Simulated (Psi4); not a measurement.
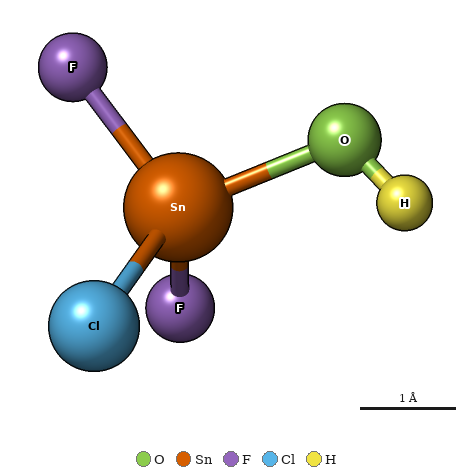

Fig. 1: The input geometry (ball-and-stick view, seen at a tilt). Sticks mark near contacts. Bond lengths as drawn: Cl–Sn 2.28 Å, F–Sn 1.88 to 1.89 Å, H–O 0.96 Å and O–Sn 1.92 Å.

**Single-point calculation of SnHClOF2**

System: SnHClOF2.
Method: TPSS/def2-SVP, RKS, core potentials def2 (Psi4 1.11).

The geometry comes from this level: PBE0-D4/def2-TZVP.

The input (clf2hosn.dat):
```
memory 1600 MB

molecule geom {
  O     -0.87683292     0.53649325     2.78980268
  Sn     0.47696687    -0.33202488    -0.46770722
  F      3.74638204    -1.61855043     0.10714747
  F     -1.40463343    -2.99918433    -1.92695373
  Cl     0.62247579     2.91131207    -3.29643825
  H     -2.48498985     1.38063391     2.70703267
  units bohr
  symmetry c1
}

set globals {
  basis def2-SVP
  puream true
  scf_type pk
  dft_radial_points 99
  dft_spherical_points 590
}

energy_value, wavefunction = energy('tpss', return_wfn=True)
```

Command:
```bash
psi4 clf2hosn.dat clf2hosn.out -n 1
```

Output:
```
Psi4 1.11 release

   => Loading Basis Set <=

    Name: DEF2-SVP
    Role: ORBITAL
    Keyword: BASIS

    !!!  WARNING: ECP capability is in beta. Please check occupations closely.  !!!

         ---------------------------------------------------------
                                   SCF
                              RKS Reference
                        1 Threads,   1525 MiB Core
         ---------------------------------------------------------

  ==> Geometry <==

    Molecular point group: c1
    Full point group: C1

    Geometry (in Bohr), charge = 0, multiplicity = 1:

       Center              X                  Y                   Z               Mass
    ------------   -----------------  -----------------  -----------------  -----------------
         O           -1.386274563568     0.611597894126     3.545384122865    15.994914619570
         SN          -0.032474773568    -0.256920235874     0.287874222865   119.902201630000
         F            3.236940396432    -1.543445785874     0.862728912865    18.998403162730
         F           -1.914075073568    -2.924079685874    -1.171372287135    18.998403162730
         CL           0.113034146432     2.986416714126    -2.540856807135    34.968852682000
         H           -2.994431493568     1.455738554126     3.462614112865     1.007825032230

  Running in c1 symmetry.

  Rotational constants: A =      0.09630  B =      0.05917  C =      0.05874 [cm^-1]
  Rotational constants: A =   2887.01225  B =   1774.00186  C =   1760.94883 [MHz]
  Nuclear repulsion =  367.174480055601464

  Charge       = 0
  Multiplicity = 1
  Electrons    = 66
  Nalpha       = 33
  Nbeta        = 33

  ==> Algorithm <==

  SCF Algorithm Type is PK.
  DIIS enabled.
  MOM disabled.
  Fractional occupation disabled.
  Guess Type is SAD.
  Energy threshold   = 1.00e-06
  Density threshold  = 1.00e-06
  Integral threshold = 1.00e-12

  ==> Primary Basis <==

  Basis Set: DEF2-SVP
    Blend: DEF2-SVP
    Number of shells: 39
    Number of basis functions: 91
    Number of Cartesian functions: 97
    Spherical Harmonics?: true
    Max angular momentum: 2

  Core potential: DEF2-SVP
    Number of shells: 4
    Number of ECP primitives: 18
    Number of ECP core electrons: 28
    Max angular momentum: 3

  ==> DFT Potential <==

   => LibXC <=

    Version 7.1.2

   => Composite Functional: TPSS <=

    TPSS Meta-GGA XC Functional

    Deriv               =              1
    GGA                 =           TRUE
    Meta                =           TRUE

    Exchange Hybrid     =          FALSE
    MP2 Hybrid          =          FALSE

   => Exchange Functionals <=

    1.0000   XC_MGGA_X_TPSS

   => Correlation Functionals <=

    1.0000   XC_MGGA_C_TPSS

   => LibXC Density Thresholds  <==

    XC_MGGA_C_TPSS:  1.00E-15
    XC_MGGA_X_TPSS:  1.00E-15

   => Molecular Quadrature <=

    Radial Scheme          =       TREUTLER
    Pruning Scheme         =           NONE
    Nuclear Scheme         =       TREUTLER

    Blocking Scheme        =         OCTREE
    BS radius alpha        =              1
    Pruning alpha          =              1
    Radial Points          =             99
    Spherical Points       =            590
    Total Points           =         333178
    Total Blocks           =           2480
    Max Points             =            256
    Max Functions          =             87
    Weights Tolerance      =       1.00E-15

  ==> Integral Setup <==

  Using in-core PK algorithm.
   Calculation information:
      Number of atoms:                   6
      Number of AO shells:              39
      Number of primitives:             82
      Number of atomic orbitals:        97
      Number of basis functions:        91

      Integral cutoff                 1.00e-12
      Number of threads:                 1

  Performing in-core PK
  Using 17526782 doubles for integral storage.
  We computed 243267 shell quartets total.
  Whereas there are 304590 unique shell quartets.

  ==> DiskJK: Disk-Based J/K Matrices <==

    J tasked:                  Yes
    K tasked:                   No
    wK tasked:                  No
    Memory [MiB]:              523
    Schwarz Cutoff:          1E-12

  Cached 33.3% of DFT collocation blocks in 0.484 [GiB].

  Minimum eigenvalue in the overlap matrix is 2.8406553176E-02.
  Reciprocal condition number of the overlap matrix is 7.3087113598E-03.
    Using symmetric orthogonalization.

  ==> Pre-Iterations <==

  SCF Guess: Superposition of Atomic Densities via on-the-fly atomic UHF (no occupation information).

   -------------------------
    Irrep   Nso     Nmo
   -------------------------
     A         91      91
   -------------------------
    Total      91      91
   -------------------------

  ==> Iterations <==

                        Total Energy        Delta E     RMS |[F,P]|

   @RKS iter SAD:  -948.04875366962426   -9.48049e+02   0.00000e+00
   @RKS iter   1:  -949.37253835517890   -1.32378e+00   1.02707e-02 ADIIS/DIIS
   @RKS iter   2:  -947.64356893299816    1.72897e+00   2.29656e-02 ADIIS/DIIS
   @RKS iter   3:  -949.64166856240922   -1.99810e+00   3.90306e-03 ADIIS/DIIS
   @RKS iter   4:  -949.66954963131013   -2.78811e-02   2.90880e-03 ADIIS/DIIS
   @RKS iter   5:  -949.69382637219678   -2.42767e-02   7.06877e-04 ADIIS/DIIS
   @RKS iter   6:  -949.69549762364954   -1.67125e-03   1.25701e-04 ADIIS/DIIS
   @RKS iter   7:  -949.69554879388477   -5.11702e-05   6.25697e-05 DIIS
   @RKS iter   8:  -949.69556048736490   -1.16935e-05   1.42148e-05 DIIS
   @RKS iter   9:  -949.69556109664427   -6.09279e-07   2.99357e-06 DIIS
   @RKS iter  10:  -949.69556113007400   -3.34297e-08   1.19701e-06 DIIS
   @RKS iter  11:  -949.69556113687975   -6.80575e-09   1.60685e-07 DIIS
  Energy and wave function converged.

  ==> Post-Iterations <==

   Electrons on quadrature grid:
      Ntotal   =   66.0000059277 ; deviation = 5.928e-06

    Orbital Energies [Eh]
    ---------------------

    Doubly Occupied:

       1A   -100.996695     2A    -24.409474     3A    -24.406533
       4A    -18.935292     5A     -9.270490     6A     -7.056049
       7A     -7.047518     8A     -7.047372     9A     -5.006296
      10A     -3.380839    11A     -3.379328    12A     -3.378228
      13A     -1.099067    14A     -1.087627    15A     -1.040909
      16A     -1.023953    17A     -1.023175    18A     -1.010581
      19A     -0.979496    20A     -0.920149    21A     -0.779250
      22A     -0.520835    23A     -0.450117    24A     -0.400291
      25A     -0.397053    26A     -0.366184    27A     -0.350429
      28A     -0.349471    29A     -0.346293    30A     -0.332532
      31A     -0.317552    32A     -0.315802    33A     -0.301901

    Virtual:

      34A     -0.128854    35A     -0.010980    36A      0.003507
      37A      0.019225    38A      0.070845    39A      0.133846
      40A      0.201313    41A      0.221426    42A      0.233343
      43A      0.320630    44A      0.332758    45A      0.429641
      46A      0.479658    47A      0.501186    48A      0.568852
      49A      0.588246    50A      0.716357    51A      0.718658
      52A      0.739755    53A      0.747045    54A      0.809213
      55A      0.879594    56A      0.895193    57A      0.934947
      58A      0.967379    59A      1.032795    60A      1.121438
      61A      1.128547    62A      1.178736    63A      1.201525
      64A      1.220215    65A      1.247563    66A      1.316928
      67A      1.326460    68A      1.406393    69A      1.574216
      70A      1.637798    71A      1.648305    72A      2.151112
      73A      2.583850    74A      2.683803    75A      2.879810
      76A      2.890715    77A      3.003335    78A      3.024647
      79A      3.030221    80A      3.030386    81A      3.039968
      82A      3.062151    83A      3.078330    84A      3.096778
      85A      3.152600    86A      3.168152    87A      3.646385
      88A     15.082003    89A     15.203015    90A     15.342048
      91A     51.861084

    Final Occupation by Irrep:
              A
    DOCC [    33 ]
    NA   [    33 ]
    NB   [    33 ]

  @RKS Final Energy:  -949.69556113687975

   => Energetics <=

    Nuclear Repulsion Energy =            367.1744800556014638
    One-Electron Energy =               -2126.2945745424212873
    Two-Electron Energy =                 885.7246422795391254
    DFT Exchange-Correlation Energy =     -76.3001089295989630
    Empirical Dispersion Energy =           0.0000000000000000
    VV10 Nonlocal Energy =                  0.0000000000000000
    Total Energy =                       -949.6955611368797463

Computation Completed

Properties will be evaluated at   0.000000,   0.000000,   0.000000 [a0]

Properties computed using the SCF density matrix

 Multipole Moments:

 ------------------------------------------------------------------------------------
     Multipole            Electronic (a.u.)      Nuclear  (a.u.)        Total (a.u.)
 ------------------------------------------------------------------------------------

 L = 1.  Multiply by 2.5417464519 to convert [e a0] to [Debye]
 Dipole X            :          0.2722304           -0.9717046           -0.6994742
 Dipole Y            :        -10.5640433           11.2576314            0.6935881
 Dipole Z            :          8.0076940           -7.8134361            0.1942579
 Magnitude           :                                                    1.0040243

 ------------------------------------------------------------------------------------

	total time  =         20 seconds =       0.33 minutes

    Psi4 run time: 0:00:20.28
```

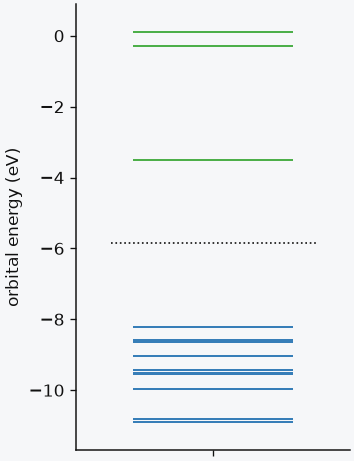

Fig. 2: Orbital energies near the frontier; the dotted line parts filled from empty levels, and levels within 0.02 eV of each other stand side by side. Highest filled −8.22 eV, lowest empty −3.51 eV, 4.71 eV apart.

Summary:

```tsv
quantity	value
outcome	converged
total energy	−949.695561 hartree
basis functions	91
HOMO	−8.22 eV
LUMO	−3.51 eV
dipole moment	2.55 D
hardware	1 thread of Intel Xeon (Granite Rapids), 12 GiB of memory available, shared host
wall time	22 s
peak memory	0.87 GiB
```
